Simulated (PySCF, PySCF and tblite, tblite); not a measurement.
# C4H4Cl2: telling isomers apart by computed NMR, part 2 of 3

PySCF and tblite. Atoms count from 0. Earlier steps stand in the parts before.

## (10) GFN2-xTB relaxation, isomer C, conformer 1

The job: settings as JSON, then the geometry in Å.

```
{"job": {"xc": "GFN2-xTB", "basis": "xTB", "kind": "relax"}, "charge": 0, "multiplicity": 1}
Cl     2.214900     0.141600    -1.058900
C      0.850900     0.251100     0.145600
Cl     1.525900     0.728300     1.781700
C     -0.362800     1.061800    -0.316600
C     -1.197600    -0.001700    -0.285200
C     -0.131000    -0.963500     0.164500
H     -0.477800     2.108300    -0.557800
H     -2.244700    -0.125000    -0.517900
H      0.124700    -1.773400    -0.531800
H     -0.293600    -1.422900     1.153900
```

The program printed:

```text
step      E/eV     max force
  0    -534.54875    1.437
  1    -534.60239    1.081
  2    -534.65046    0.554
  3    -534.66756    0.191
  4    -534.66938    0.145
  5    -534.67076    0.081
  6    -534.67145    0.080
  7    -534.67218    0.082
  8    -534.67263    0.062
  9    -534.67294    0.052
 10    -534.67308    0.030
 11    -534.67308    0.030
 12    -534.67312    0.022
 13    -534.67315    0.012
 14    -534.67315    0.013
 15    -534.67316    0.008
 16    -534.67316    0.006
 17    -534.67317    0.004
 18    -534.67317    0.003
```

Relaxing gained 0.124 eV and moved the atoms by 0.04 Å on average (rms).

## (11) Shieldings, isomer C, conformer 1: WP04/pcSseg-1 in dimethylsulfoxide

The job: settings as JSON, then the geometry in Å.

```
{"job": {"xc": "WP04", "basis": "pcSseg-1", "solvent": "dimethylsulfoxide", "kind": "nmr", "pop": false}, "charge": 0, "multiplicity": 1}
Cl     2.154513     0.139248    -1.024388
C      0.825133     0.254125     0.144296
Cl     1.487243     0.711359     1.725106
C     -0.356348     1.056449    -0.309132
C     -1.174669     0.006635    -0.287996
C     -0.125512    -0.971528     0.169481
H     -0.444013     2.097941    -0.547783
H     -2.215150    -0.133523    -0.509892
H      0.134312    -1.754732    -0.540014
H     -0.276625    -1.401320     1.157795
```

The program printed:

```text
coarse grid: 10072 points
cycle   1  E = -1087.2206296858  dE =  7.826e-01  |g| = 6.170e-01  |ddm| = 3.082e+00
cycle   2  E = -1087.1832567813  dE =  3.737e-02  |g| = 7.393e-01  |ddm| = 1.125e+00
cycle   3  E = -1087.2944531102  dE = -1.112e-01  |g| = 1.546e-01  |ddm| = 6.130e-01
cycle   4  E = -1087.3000291803  dE = -5.576e-03  |g| = 3.659e-02  |ddm| = 1.684e-01
cycle   5  E = -1087.3003120342  dE = -2.829e-04  |g| = 1.556e-02  |ddm| = 4.329e-02
cycle   6  E = -1087.3003643694  dE = -5.234e-05  |g| = 4.530e-03  |ddm| = 1.367e-02
cycle   7  E = -1087.3003691482  dE = -4.779e-06  |g| = 1.197e-03  |ddm| = 4.289e-03
final grid: 89816 points
cycle   8  E = -1087.3448801748  dE = -3.783e-05  |g| = 7.830e-03  |ddm| = 3.409e-02
cycle   9  E = -1087.3448614638  dE =  1.871e-05  |g| = 1.160e-02  |ddm| = 1.702e-02
cycle  10  E = -1087.3448959594  dE = -3.450e-05  |g| = 1.319e-03  |ddm| = 1.054e-02
cycle  11  E = -1087.3448963159  dE = -3.565e-07  |g| = 3.925e-04  |ddm| = 1.237e-03
cycle  12  E = -1087.3448963508  dE = -3.496e-08  |g| = 8.593e-05  |ddm| = 3.162e-04
cycle  13  E = -1087.3448963519  dE = -1.028e-09  |g| = 5.223e-05  |ddm| = 1.009e-04
cycle  14  E = -1087.3448963525  dE = -6.660e-10  |g| = 8.071e-06  |ddm| = 4.424e-05
converged SCF energy = -1087.3448963525

GIAO shielding tensors (ppm)
atom      isotropic    diamagn.    paramagn.     s11        s22        s33       span
  0 Cl     608.654    1149.707    -541.053    270.579    528.160   1027.224    756.645
  1 C       72.653     246.646    -173.993     50.443     65.222    102.293     51.850
  2 Cl     608.530    1149.711    -541.182    269.979    528.182   1027.428    757.449
  3 C       25.123     250.768    -225.645    -75.878     33.787    117.461    193.339
  4 C       27.201     253.023    -225.822    -91.624     27.092    146.136    237.760
  5 C      114.348     247.258    -132.910     84.717    112.945    145.382     60.665
  6 H       25.622      31.315      -5.694     24.980     25.404     26.481      1.501
  7 H       25.333      30.471      -5.138     24.088     25.226     26.685      2.596
  8 H       28.429      28.329       0.100     25.511     27.622     32.154      6.643
  9 H       28.432      28.336       0.096     25.512     27.627     32.158      6.646
```

It took 8.6 s on 1 thread of Arm Neoverse V2, shared host.

Key values: HOMO -8.98 eV, LUMO -2.64 eV; dipole 3.46 D.

## (12) Single-point energy, isomer C, conformer 1: PBE0/def2-SVP in dimethylsulfoxide

The job, as its differences from that of step 11:

```diff
@@ -1,2 +1,2 @@
-{"job": {"xc": "WP04", "basis": "pcSseg-1", "solvent": "dimethylsulfoxide", "kind": "nmr", "pop": false}, "charge": 0, "multiplicity": 1}
+{"job": {"xc": "PBE0", "basis": "def2-SVP", "solvent": "dimethylsulfoxide", "kind": "sp"}, "charge": 0, "multiplicity": 1}
 Cl     2.154513     0.139248    -1.024388
```

The program printed:

```text
coarse grid: 10072 points
cycle   1  E = -1074.1285907338  dE =  8.690e-01  |g| = 4.142e-01  |ddm| = 3.750e+00
cycle   2  E = -1074.0932723361  dE =  3.532e-02  |g| = 5.844e-01  |ddm| = 9.868e-01
cycle   3  E = -1074.1718898811  dE = -7.862e-02  |g| = 6.305e-02  |ddm| = 6.373e-01
cycle   4  E = -1074.1727642872  dE = -8.744e-04  |g| = 2.456e-02  |ddm| = 1.059e-01
cycle   5  E = -1074.1729037793  dE = -1.395e-04  |g| = 8.374e-03  |ddm| = 3.096e-02
cycle   6  E = -1074.1729200560  dE = -1.628e-05  |g| = 2.133e-03  |ddm| = 9.889e-03
cycle   7  E = -1074.1729212230  dE = -1.167e-06  |g| = 3.822e-04  |ddm| = 2.556e-03
final grid: 89816 points
cycle   8  E = -1074.2878390104  dE = -1.939e-05  |g| = 5.769e-03  |ddm| = 2.988e-02
cycle   9  E = -1074.2878350216  dE =  3.989e-06  |g| = 7.053e-03  |ddm| = 1.523e-02
cycle  10  E = -1074.2878479598  dE = -1.294e-05  |g| = 8.994e-04  |ddm| = 8.535e-03
cycle  11  E = -1074.2878481427  dE = -1.829e-07  |g| = 1.884e-04  |ddm| = 1.103e-03
cycle  12  E = -1074.2878481509  dE = -8.212e-09  |g| = 4.757e-05  |ddm| = 2.848e-04
cycle  13  E = -1074.2878481514  dE = -4.570e-10  |g| = 2.196e-05  |ddm| = 7.440e-05
converged SCF energy = -1074.2878481514
```

It took 3.3 s on 1 thread of Arm Neoverse V2, shared host.

Key values: HOMO -7.77 eV, LUMO -0.32 eV; dipole 3.09 D.

## (13) Averages, isomer C: properties at WP04/pcSseg-1 in dimethylsulfoxide

The job: settings as JSON, then the geometry in Å.

```
{"job": {"study": "conf", "smiles": "ClC1(Cl)C=CC1", "search": {"seed": 1338, "n_embed": 60, "ff_keep": 14, "window": 2.5, "nmax": 6, "temps": [250, 298.15, 350], "t_ref": 298.15, "order": 0.002}, "level": {"nmr": {"xc": "WP04", "basis": "pcSseg-1", "solvent": "dimethylsulfoxide"}, "sp": {"xc": "PBE0", "basis": "def2-SVP", "solvent": "dimethylsulfoxide"}}, "kind": "conf"}, "charge": 0, "multiplicity": 1}
Cl     2.154513     0.139248    -1.024388
C      0.825133     0.254125     0.144296
Cl     1.487243     0.711359     1.725106
C     -0.356348     1.056449    -0.309132
C     -1.174669     0.006635    -0.287996
C     -0.125512    -0.971528     0.169481
H     -0.444013     2.097941    -0.547783
H     -2.215150    -0.133523    -0.509892
H      0.134312    -1.754732    -0.540014
H     -0.276625    -1.401320     1.157795
```

The program printed:

```text
conformer  sym    E(xTB)   E(DFT)   G(298.15 K)  weight  dipole/D
    1     Cs      0.000    0.000    0.000   1.0000    3.091

mean shielding (ppm) by class
class atoms           250 K   298.15 K      350 K
  0 Cl 0,2          608.592    608.592    608.592
  1 C  1             72.653     72.653     72.653
  2 C  3             25.123     25.123     25.123
  3 C  4             27.201     27.201     27.201
  4 C  5            114.348    114.348    114.348
  5 H  6             25.622     25.622     25.622
  6 H  7             25.333     25.333     25.333
  7 H  8,9           28.431     28.431     28.431
```

Hardware: 1 thread of Arm Neoverse V2, shared host.

The search (ETKDG and KDG, MMFF94s, GFN2-xTB) embedded 60 structures, kept 1 distinct ones after the force field and 1 after xTB; 1 was carried on (window 2.5 kcal/mol at the search's own energies). Energies: PBE0/def2-SVP in dimethylsulfoxide with D3(BJ).

Conformer by conformer (298 K):

```csv
no.,group,mirror pair,ΔE xTB,ΔE DFT,ΔG,weight (%),μ (D),"A, B, C (GHz)"
1,Cs,no,0.00,0.00,0.00,100.0,3.09,"2.75, 2.49, 1.61"
```

Energies in kcal/mol. ΔG holds xTB vibrations and rotation, symmetry numbers and mirror pairs.

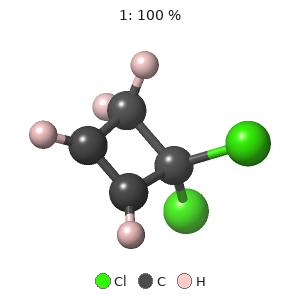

The one conformer.

Shifts against references run at the same level (1H TMS 31.98, 13C TMS 175.9 ppm of shielding), by class of atoms, at 298 K:

```csv
atoms,environment,average
C3,alkene CH,150.8
C4,alkene CH,148.7
C1,allylic fully substituted sp3 carbon bonded to 2 Cl,103.3
C5,allylic sp3 CH2,61.6
H7,hydrogen on an alkene CH,6.64
H6,hydrogen on an alkene CH,6.36
"H8, H9",hydrogen on an allylic sp3 CH2,3.55
"Cl0, Cl2",chlorine bonded to C,609 (σ)
```

Effective distances for nuclear Overhauser effects, ⟨r⁻⁶⟩^(−1/6) over all pairs of two classes (Å): H6···H7 2.85; H7···H8 2.85; H6···H8 3.90.

## (14) GFN2-xTB relaxation, isomer D, conformer 1

The job: settings as JSON, then the geometry in Å.

```
{"job": {"xc": "GFN2-xTB", "basis": "xTB", "kind": "relax"}, "charge": 0, "multiplicity": 1}
Cl     1.984100    -2.016600     0.305000
C      0.776000    -0.719100     0.092100
C      0.878700     0.575900    -0.225700
Cl     2.223700     1.655300    -0.632500
C     -0.625900     0.800400    -0.132600
C     -0.730900    -0.685700     0.235000
H     -0.962300     1.494500     0.637800
H     -1.122400     1.071100    -1.072100
H     -1.284300    -1.299100    -0.475300
H     -1.127800    -0.872000     1.245800
```

The program printed:

```text
step      E/eV     max force
  0    -534.94436    1.608
  1    -535.01946    1.052
  2    -535.07707    0.626
  3    -535.08773    0.398
  4    -535.09361    0.215
  5    -535.09619    0.193
  6    -535.09877    0.102
  7    -535.09976    0.076
  8    -535.10043    0.063
  9    -535.10076    0.049
 10    -535.10107    0.050
 11    -535.10143    0.060
 12    -535.10175    0.047
 13    -535.10191    0.024
 14    -535.10191    0.024
 15    -535.10194    0.018
 16    -535.10199    0.020
 17    -535.10203    0.024
 18    -535.10206    0.018
 19    -535.10208    0.008
 20    -535.10208    0.006
 21    -535.10209    0.006
 22    -535.10209    0.005
 23    -535.10210    0.005
 24    -535.10210    0.004
 25    -535.10210    0.003
```

The energy fell by 0.158 eV, and the atoms moved 0.05 Å (root mean square).

## (15) Shieldings, isomer D, conformer 1: WP04/pcSseg-1 in dimethylsulfoxide

The job: settings as JSON, then the geometry in Å.

```
{"job": {"xc": "WP04", "basis": "pcSseg-1", "solvent": "dimethylsulfoxide", "kind": "nmr", "pop": false}, "charge": 0, "multiplicity": 1}
Cl     1.897499    -1.985433     0.304522
C      0.784642    -0.716744     0.098791
C      0.871778     0.574187    -0.228840
Cl     2.141798     1.636258    -0.615716
C     -0.615987     0.807914    -0.141626
C     -0.717198    -0.691249     0.238631
H     -0.924056     1.500472     0.637749
H     -1.091677     1.075890    -1.081786
H     -1.252196    -1.310602    -0.477064
H     -1.085719    -0.886038     1.242812
```

The program printed:

```text
coarse grid: 10072 points
cycle   1  E = -1087.2564533969  dE =  8.294e-01  |g| = 5.156e-01  |ddm| = 3.264e+00
cycle   2  E = -1087.2576141339  dE = -1.161e-03  |g| = 4.889e-01  |ddm| = 9.385e-01
cycle   3  E = -1087.3090973179  dE = -5.148e-02  |g| = 8.535e-02  |ddm| = 4.377e-01
cycle   4  E = -1087.3107365730  dE = -1.639e-03  |g| = 1.250e-02  |ddm| = 8.338e-02
cycle   5  E = -1087.3107683149  dE = -3.174e-05  |g| = 3.211e-03  |ddm| = 1.574e-02
cycle   6  E = -1087.3107698036  dE = -1.489e-06  |g| = 1.935e-03  |ddm| = 4.010e-03
final grid: 89816 points
cycle   7  E = -1087.3557391754  dE = -3.905e-05  |g| = 5.804e-03  |ddm| = 2.833e-02
cycle   8  E = -1087.3557322918  dE =  6.884e-06  |g| = 7.717e-03  |ddm| = 1.025e-02
cycle   9  E = -1087.3557471729  dE = -1.488e-05  |g| = 7.432e-04  |ddm| = 6.391e-03
cycle  10  E = -1087.3557472446  dE = -7.166e-08  |g| = 4.028e-04  |ddm| = 1.000e-03
cycle  11  E = -1087.3557472828  dE = -3.819e-08  |g| = 9.750e-05  |ddm| = 3.748e-04
cycle  12  E = -1087.3557472845  dE = -1.750e-09  |g| = 4.622e-05  |ddm| = 1.135e-04
cycle  13  E = -1087.3557472850  dE = -5.255e-10  |g| = 6.456e-06  |ddm| = 4.090e-05
converged SCF energy = -1087.3557472850

GIAO shielding tensors (ppm)
atom      isotropic    diamagn.    paramagn.     s11        s22        s33       span
  0 Cl     697.386    1150.507    -453.121    437.866    681.965    972.326    534.460
  1 C       34.371     256.273    -221.902    -51.876     64.768     90.223    142.099
  2 C       34.366     256.278    -221.913    -51.886     64.761     90.222    142.109
  3 Cl     697.366    1150.505    -453.139    437.824    681.918    972.356    534.532
  4 C      136.348     249.397    -113.049    126.163    132.326    150.555     24.392
  5 C      136.349     249.393    -113.045    126.160    132.342    150.544     24.384
  6 H       29.244      28.868       0.376     26.274     27.021     34.437      8.162
  7 H       29.244      28.862       0.382     26.273     27.021     34.438      8.165
  8 H       29.243      28.863       0.380     26.275     27.019     34.435      8.160
  9 H       29.243      28.866       0.376     26.271     27.020     34.437      8.167
```

Run time: 8.4 s. Hardware: 1 thread of Arm Neoverse V2, shared host.

This run: HOMO -8.19 eV, LUMO -2.18 eV; dipole 2.91 D.

## (16) Single-point energy, isomer D, conformer 1: PBE0/def2-SVP in dimethylsulfoxide

The job, as its differences from that of step 15:

```diff
@@ -1,2 +1,2 @@
-{"job": {"xc": "WP04", "basis": "pcSseg-1", "solvent": "dimethylsulfoxide", "kind": "nmr", "pop": false}, "charge": 0, "multiplicity": 1}
+{"job": {"xc": "PBE0", "basis": "def2-SVP", "solvent": "dimethylsulfoxide", "kind": "sp"}, "charge": 0, "multiplicity": 1}
 Cl     1.897499    -1.985433     0.304522
```

The program printed:

```text
coarse grid: 10072 points
cycle   1  E = -1074.1647316726  dE =  9.155e-01  |g| = 2.659e-01  |ddm| = 3.771e+00
cycle   2  E = -1074.1669305797  dE = -2.199e-03  |g| = 2.577e-01  |ddm| = 6.614e-01
cycle   3  E = -1074.1830483484  dE = -1.612e-02  |g| = 4.139e-02  |ddm| = 3.224e-01
cycle   4  E = -1074.1834438998  dE = -3.956e-04  |g| = 1.379e-02  |ddm| = 6.016e-02
cycle   5  E = -1074.1834875264  dE = -4.363e-05  |g| = 5.027e-03  |ddm| = 2.065e-02
cycle   6  E = -1074.1834941879  dE = -6.661e-06  |g| = 6.211e-04  |ddm| = 7.476e-03
final grid: 89816 points
cycle   7  E = -1074.2986764756  dE = -1.703e-05  |g| = 6.215e-03  |ddm| = 2.801e-02
cycle   8  E = -1074.2986705827  dE =  5.893e-06  |g| = 7.841e-03  |ddm| = 1.531e-02
cycle   9  E = -1074.2986868889  dE = -1.631e-05  |g| = 6.803e-04  |ddm| = 9.399e-03
cycle  10  E = -1074.2986869950  dE = -1.060e-07  |g| = 1.487e-04  |ddm| = 1.045e-03
cycle  11  E = -1074.2986870004  dE = -5.424e-09  |g| = 3.595e-05  |ddm| = 1.922e-04
cycle  12  E = -1074.2986870007  dE = -3.229e-10  |g| = 5.313e-06  |ddm| = 5.061e-05
converged SCF energy = -1074.2986870007
```

Run time: 3.1 s. Hardware: 1 thread of Arm Neoverse V2, shared host.

This run: HOMO -6.84 eV, LUMO 0.21 eV; dipole 2.60 D.

## (17) Averages, isomer D: properties at WP04/pcSseg-1 in dimethylsulfoxide

The job: settings as JSON, then the geometry in Å.

```
{"job": {"study": "conf", "smiles": "ClC1=C(Cl)CC1", "search": {"seed": 1338, "n_embed": 60, "ff_keep": 14, "window": 2.5, "nmax": 6, "temps": [250, 298.15, 350], "t_ref": 298.15, "order": 0.002}, "level": {"nmr": {"xc": "WP04", "basis": "pcSseg-1", "solvent": "dimethylsulfoxide"}, "sp": {"xc": "PBE0", "basis": "def2-SVP", "solvent": "dimethylsulfoxide"}}, "kind": "conf"}, "charge": 0, "multiplicity": 1}
Cl     1.897499    -1.985433     0.304522
C      0.784642    -0.716744     0.098791
C      0.871778     0.574187    -0.228840
Cl     2.141798     1.636258    -0.615716
C     -0.615987     0.807914    -0.141626
C     -0.717198    -0.691249     0.238631
H     -0.924056     1.500472     0.637749
H     -1.091677     1.075890    -1.081786
H     -1.252196    -1.310602    -0.477064
H     -1.085719    -0.886038     1.242812
```

The program printed:

```text
conformer  sym    E(xTB)   E(DFT)   G(298.15 K)  weight  dipole/D
    1     C2v     0.000    0.000    0.000   1.0000    2.602

mean shielding (ppm) by class
class atoms           250 K   298.15 K      350 K
  0 Cl 0,3          697.376    697.376    697.376
  1 C  1,2           34.369     34.369     34.369
  2 C  4,5          136.348    136.348    136.348
  3 H  6,7,8         29.243     29.243     29.243
```

The search (ETKDG and KDG, MMFF94s, GFN2-xTB) embedded 60 structures, kept 1 distinct ones after the force field and 1 after xTB; 1 was carried on (window 2.5 kcal/mol at the search's own energies). Energies: PBE0/def2-SVP in dimethylsulfoxide with D3(BJ).

The conformers at 298 K:

```csv
no.,group,mirror pair,ΔE xTB,ΔE DFT,ΔG,weight (%),μ (D),"A, B, C (GHz)"
1,C2v,no,0.00,0.00,0.00,100.0,2.60,"3.16, 1.81, 1.17"
```

Energies in kcal/mol. ΔG holds xTB vibrations and rotation, symmetry numbers and mirror pairs.

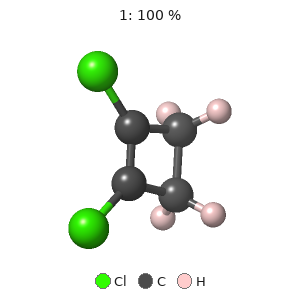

The one conformer.

Shifts against references run at the same level (1H TMS 31.98, 13C TMS 175.9 ppm of shielding), by class of atoms, at 298 K:

```csv
atoms,environment,average
"C1, C2",fully substituted alkene carbon,141.6
"C4, C5",allylic sp3 CH2,39.6
"H6, H7, H8, H9",hydrogen on an allylic sp3 CH2,2.73
"Cl0, Cl3",chlorine bonded to C,697 (σ)
```

## (18) GFN2-xTB relaxation, isomer E, conformer 1

The job: settings as JSON, then the geometry in Å.

```
{"job": {"xc": "GFN2-xTB", "basis": "xTB", "kind": "relax"}, "charge": 0, "multiplicity": 1}
Cl     2.285300     0.547000     1.614100
C      1.044700     1.028600     0.494100
Cl     1.022000     2.655900    -0.030600
C      0.157800     0.162500     0.066300
C     -0.304900    -1.179700     0.134200
C     -0.975700    -0.065300    -0.746100
H      0.296900    -1.923700    -0.375800
H     -0.800100    -1.485100     1.036300
H     -0.802700    -0.087400    -1.811200
H     -1.914400     0.351800    -0.403900
```

The program printed:

```text
step      E/eV     max force
  0    -534.42309    3.121
  1    -534.46396    2.927
  2    -534.53531    0.456
  3    -534.55026    0.376
  4    -534.56791    0.388
  5    -534.58006    0.337
  6    -534.59209    0.307
  7    -534.59869    0.238
  8    -534.60165    0.125
  9    -534.60273    0.077
 10    -534.60334    0.063
 11    -534.60379    0.073
 12    -534.60400    0.037
 13    -534.60400    0.037
 14    -534.60403    0.048
 15    -534.60407    0.011
 16    -534.60408    0.007
 17    -534.60408    0.007
 18    -534.60408    0.005
 19    -534.60409    0.005
 20    -534.60409    0.004
 21    -534.60409    0.004
```

Hardware: 1 thread of Arm Neoverse V2, shared host.

Relaxing gained 0.181 eV and moved the atoms by 0.07 Å on average (rms).

## (19) Shieldings, isomer E, conformer 1: WP04/pcSseg-1 in dimethylsulfoxide

The job: settings as JSON, then the geometry in Å.

```
{"job": {"xc": "WP04", "basis": "pcSseg-1", "solvent": "dimethylsulfoxide", "kind": "nmr", "pop": false}, "charge": 0, "multiplicity": 1}
Cl     2.336818     0.634090     1.627480
C      1.078982     1.051322     0.513623
Cl     1.098892     2.708322     0.013158
C      0.193613     0.190566     0.089337
C     -0.332977    -1.177289     0.103928
C     -0.980269    -0.101895    -0.738237
H      0.241230    -1.948580    -0.388822
H     -0.841312    -1.516639     0.994907
H     -0.851591    -0.133581    -1.810572
H     -1.934505     0.298338    -0.427329
```

The program printed:

```text
coarse grid: 10072 points
cycle   1  E = -1087.2176025425  dE =  8.667e-01  |g| = 5.861e-01  |ddm| = 3.231e+00
cycle   2  E = -1087.1229543324  dE =  9.465e-02  |g| = 8.485e-01  |ddm| = 1.190e+00
cycle   3  E = -1087.2787861846  dE = -1.558e-01  |g| = 2.211e-01  |ddm| = 8.397e-01
cycle   4  E = -1087.2906364386  dE = -1.185e-02  |g| = 3.267e-02  |ddm| = 2.272e-01
cycle   5  E = -1087.2908484232  dE = -2.120e-04  |g| = 1.284e-02  |ddm| = 3.600e-02
cycle   6  E = -1087.2908864852  dE = -3.806e-05  |g| = 2.421e-03  |ddm| = 1.491e-02
cycle   7  E = -1087.2908877318  dE = -1.247e-06  |g| = 7.494e-04  |ddm| = 3.361e-03
final grid: 89816 points
cycle   8  E = -1087.3349723824  dE = -3.506e-05  |g| = 6.795e-03  |ddm| = 2.596e-02
cycle   9  E = -1087.3349610298  dE =  1.135e-05  |g| = 9.353e-03  |ddm| = 1.488e-02
cycle  10  E = -1087.3349844723  dE = -2.344e-05  |g| = 1.054e-03  |ddm| = 9.680e-03
cycle  11  E = -1087.3349846657  dE = -1.934e-07  |g| = 4.732e-04  |ddm| = 1.205e-03
cycle  12  E = -1087.3349847144  dE = -4.870e-08  |g| = 1.391e-04  |ddm| = 4.414e-04
cycle  13  E = -1087.3349847184  dE = -4.002e-09  |g| = 4.931e-05  |ddm| = 1.712e-04
cycle  14  E = -1087.3349847190  dE = -6.025e-10  |g| = 4.769e-06  |ddm| = 5.083e-05
converged SCF energy = -1087.3349847190

GIAO shielding tensors (ppm)
atom      isotropic    diamagn.    paramagn.     s11        s22        s33       span
  0 Cl     585.007    1150.031    -565.024    337.756    424.790    992.476    654.721
  1 C       42.451     252.824    -210.373    -26.017     46.287    107.084    133.101
  2 Cl     585.392    1150.022    -564.630    339.230    424.516    992.431    653.201
  3 C       38.655     258.536    -219.880    -38.028    -12.684    166.677    204.705
  4 C      160.116     252.515     -92.398    132.022    157.558    190.769     58.748
  5 C      160.049     252.518     -92.470    132.053    157.582    190.511     58.459
  6 H       30.144      29.327       0.817     25.928     26.684     37.821     11.893
  7 H       30.145      29.334       0.811     25.926     26.687     37.822     11.896
  8 H       30.136      29.312       0.823     25.918     26.675     37.815     11.897
  9 H       30.135      29.319       0.817     25.917     26.676     37.813     11.897
```

Wall time 8.4 s (1 thread of Arm Neoverse V2, shared host).

In short: HOMO -8.45 eV, LUMO -2.40 eV; dipole 3.28 D.

(Continued in part 3 of 3.)
